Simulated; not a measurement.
**Cr3N2: one candidate of a structure search**

The task: take a trial cell of Cr3N2 to zero force and stress.

Program: an electronic-structure code. Level of theory: DFT PBE, scalar-relativistic, plane waves, PAW. These are calculated values, not measurements.

## (1) Starting point

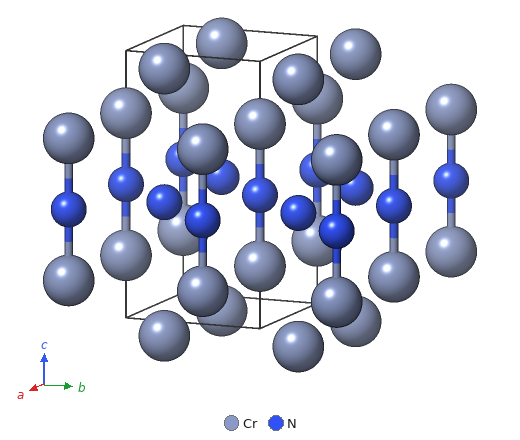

The starting structure, seen slightly off an axis (chromium light blue, nitrogen blue). 2×2×1 cells are drawn. Atoms on the faces are drawn again on the opposite ones.

Structure file:

```
CELL_PARAMETERS angstrom
3.28133 0.00000 0.00000
0.00000 3.28133 0.00000
0.00000 0.00000 6.12597
ATOMIC_POSITIONS crystal
Cr 0.00000 0.00000 0.23415
Cr 0.00000 0.00000 0.76585
Cr 0.50000 0.50000 0.00000
N 0.00000 0.00000 0.50000
N 0.50000 0.50000 0.50000
```

The cell is invented: random cell by space group and Wyckoff sites (P4/mmm, No. 123). Lengths come from tabulated atomic sizes and are only a guess.

## (2) The guess as it stands, on a coarse mesh

Contents of input.yaml:

```yaml
crystal:
  lattice:
    - [3.28133209, 0.0, 0.0]
    - [0.0, 3.28133209, 0.0]
    - [0.0, 0.0, 6.12597146]
  atoms:
    - { symbol: Cr, position: [0.0, 0.0, 0.23414933], spin: 3.0 }
    - { symbol: Cr, position: [0.0, 0.0, 0.76585067], spin: 3.0 }
    - { symbol: Cr, position: [0.5, 0.5, 0.0], spin: 3.0 }
    - { symbol: "N", position: [0.0, 0.0, 0.5] }
    - { symbol: "N", position: [0.5, 0.5, 0.5] }
basis:
  ecutwfc: 420
kpoints:
  mp_grid: { grid: [6, 6, 4] }
hamiltonian:
  xc: pbe
scf:
  occupations: { method: gaussian, width: 0.1 }
  lower_state_search: "off"
output:
  forces: true
  stress: true
  eigenvalues: true
  populations: true
magnetization:
  spin_polarized: true
```

Run with:

```bash
> dft run input.yaml --threads 1 --pin off --max-ram 2560MiB --backend cpu --events-out ev --progress --plain --runs-dir out
```

What it wrote (excerpt; [...] marks lines left out):

```text
[...]
SCF converged after 26 iterations
Magnetization: 2.7552 μB (27.3776 up, 24.6224 down)
Absolute magnetization: 8.8961 μB (∫|ρ↑−ρ↓|, with the PAW one-centre terms)
Spin contamination: 2.3587 ħ² per cell (⟨S²⟩ above its minimum at these occupations)
Per-site moments (μB) at R_I (Å): [(1.7631618957334079, 0.6717948670297748), (1.763161895733407, 0.6717948670297746), (-2.643338485394214, 1.1252294491100994), (-0.21165539101360883, 0.6717948670297746), (0.3971673876249867, 0.9571040210176609)]
Free energy (F): -10893.935975 eV
[...]
E sigma→0 (E₀):  -10893.926810 eV
Entropy (-TS):   -0.018329 eV (-3.666 meV/atom)
Fermi energy:    11.304278 eV
[...]
  atom   2  Cr     0.00000000     0.00000000     3.40960105
  atom   3  Cr     0.00000000    -0.00000000    -0.00000000
  atom   4  N     -0.00000000     0.00000000     0.00000000
  atom   5  N      0.00000000    -0.00000000    -0.00000000
[...]
--- Stress (GPa, compression-positive) ---
      -11.684345      -0.000000      -0.000000
       -0.000000     -11.684345      -0.000000
       -0.000000      -0.000000      23.158588
  P = ⅓ Tr σ = -0.0700 GPa (-0.700 kbar)
--- Band table (eV; the first three rows and the last of 60) ---
[...]
--- Löwdin populations: 5 sites ---
  site symbol       q [e]    m [muB]
     0     Cr     13.5290     2.7745
     1     Cr     13.5290     2.7745
     2     Cr     13.8350    -3.0068
     3      N      5.2229    -0.3259
     4      N      5.5330     0.4951
  spilling = 0.006753 (of n_electrons = 52.000000)
```

It took 22 s on 1 thread of Arm Neoverse V1, shared host; peak memory 0.39 GiB.

Per atom:

| atom | moment in the atom's sphere (μB) | Löwdin electrons |
| --- | --- | --- |
| Cr1 | 1.76 | 13.53 |
| Cr2 | 1.76 | 13.53 |
| Cr3 | -2.64 | 13.84 |
| N4 | -0.21 | 5.22 |
| N5 | 0.40 | 5.53 |

The Löwdin counts miss 0.35 of the 52 electrons, which the atomic orbitals do not span, so they are no charges.

Read-out: pressure -0.1 GPa, largest force 3.41 eV/Å, gap on this mesh none (metal). A guess like this is first relaxed loosely on the coarse mesh.

(Part 1 of 3 ends here.)
